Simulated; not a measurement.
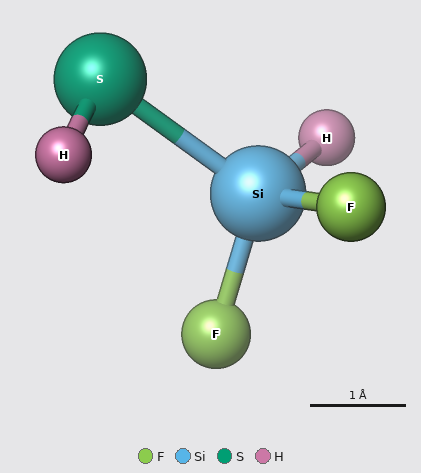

Figure 1. The structure as given in the input (ball-and-stick view, seen at a tilt). Bond lengths as drawn: F–Si 1.58 Å, H–S 1.35 Å, H–Si 1.47 Å and S–Si 2.10 Å.

## Single-point calculation of SiH2SF2

The run: single-point calculation of SiH2SF2. Method and program: B2GP-PLYP/cc-pV(T+d)Z, RKS.

The geometry comes from this level: PBE0-D4/def2-TZVP.

Input file:
```yaml
crystal:
  periodic: [false, false, false]
  atoms:
    - {symbol: F, position_ang: [-0.390100, -1.503700, 0.703600]}
    - {symbol: Si, position_ang: [0.413300, -0.308900, 0.041100]}
    - {symbol: F, position_ang: [0.491500, -0.663200, -1.501700]}
    - {symbol: S, position_ang: [-0.555100, 1.532600, 0.355800]}
    - {symbol: H, position_ang: [1.769100, -0.249400, 0.605800]}
    - {symbol: H, position_ang: [-1.686500, 1.128700, -0.250700]}
basis:
  gaussian: {orbitals: cc-pV_T+d_Z.json}
hamiltonian: {xc: {name: B2GP-PLYP}, pseudopotentials: {relativity: none}}
accuracy: high
output: {orbitals: {seedname: orbitals}}
correlation: {frozen_orbitals: {F: 1, H: 0, S: 5, Si: 5}}
```

Hardware: 1 thread of Arm Neoverse V1, 24 GiB of memory available, shared host.

Launched with:
```bash
dft run molecule.yaml --threads 1 --pin off --max-ram 2610MiB --events-out events.jsonl --progress --plain --runs-dir runs
```

The program's output:
```
Functional definition: B2GP-PLYP
  name "B2GP-PLYP"
  parameter a = 0.65
  parameter c = 0.36
  exchange = (1 - a)*b88_x + a*exact_x
  correlation = (1 - c)*lyp_c + c*(mp2_os + mp2_ss)
2835 factors; integrals over basis functions are off by at most 3.4e-9 eV
mean field evaluation 1: about -24163.0424 eV, gradient 3.9e1 eV
mean field evaluation 2: about -24163.1769 eV, gradient 3.9e1 eV
mean field evaluation 4: about -24165.4836 eV, gradient 1.7e0 eV
mean field evaluation 8: about -24165.5016 eV, gradient 1.3e-1 eV
mean field evaluation 16: about -24165.5017 eV, gradient 3.1e-5 eV
mean field -24165.50166204 eV, -888.0658061145 hartree, gradient 5.2e-8 eV, S^2 0.000000; 0 other end points of the search recorded, 0 dependent functions left out
12 core orbitals not correlated: weight in the atoms' cores, before any rotation towards them, 1.000 or more for the frozen orbitals, at most 0.000 for the correlated occupied ones
reference -24165.50167942 eV, -888.0658067533 hartree; 13, 13 occupied and 141, 141 virtual orbitals, 2835 factors
second order -24.64551006 eV of doubles, -0.00000000 eV of singles
Total energy: -24174.37406304 eV, -888.3918608375 hartree
```

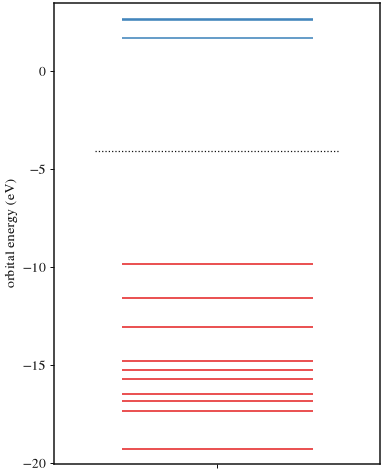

Figure 2. Orbital energies near the frontier; the dotted line parts filled from empty levels, and levels within 0.02 eV of each other stand side by side. Highest filled −9.88 eV, lowest empty 1.64 eV, 11.52 eV apart.

Summary:

| quantity | value |
| --- | --- |
| outcome | converged |
| total energy | −888.391861 hartree |
| SCF energy | −888.065807 hartree |
| basis functions | 166 |
| SCF solution under orbital rotations | stable |
| HOMO | −9.88 eV |
| LUMO | 1.64 eV |
| wall time | 32 s |
| peak memory | 0.69 GiB |
